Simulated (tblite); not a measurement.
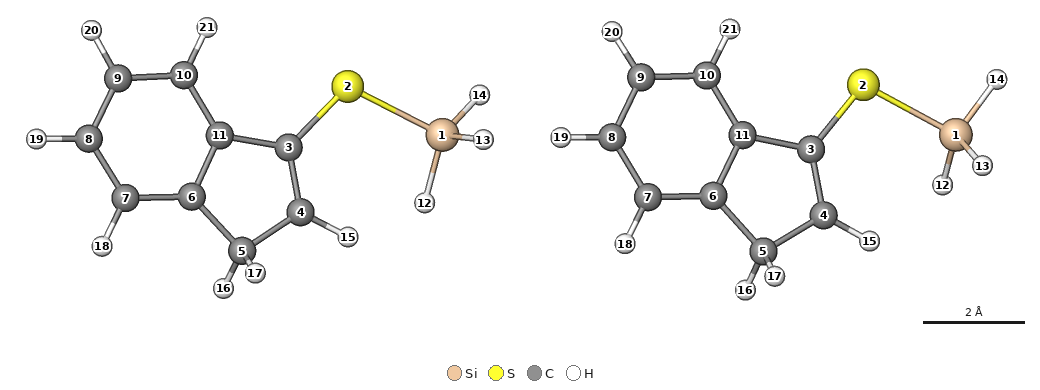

Two geometries of C₉H₁₀SSi, drawn at one scale. One is the start of a relaxation, the other its converged end. The picture is a ball-and-stick view, seen at a tilt.

These are results of tblite, GFN2-xTB geometry optimisation, gas phase, not measurements. 

**Which of the two is the end point?**

The right one is the relaxed one. Over 75 geometry steps the energy falls by 7.59 kcal/mol. The largest move after the best rigid fit is that of H13, 0.67 Å. Largest moves by element: H 0.67 Å, Si 0.13 Å, C 0.11 Å, S 0.11 Å. Near-neighbour distances that change, for instance: Si1–S2 2.180 → 2.146 Å, Si1–H12 1.490 → 1.458 Å, C3–C4 1.311 → 1.343 Å, C6–C11 1.378 → 1.402 Å. Bond angles that change, for instance: S2–Si1–H14 111.0° → 101.7°, S2–C3–C11 127.1° → 120.8°, Si1–S2–C3 110.2° → 104.1°. Groups turn about Si1–S2 by about 25°.

Time and hardware: the GFN2-xTB geometry optimisation behind this (21 atoms in its input) took 0.88 s (wall time) on one thread of Arm Neoverse V1, with a peak memory of 0.18 GiB. The host was shared, so the time is rough.
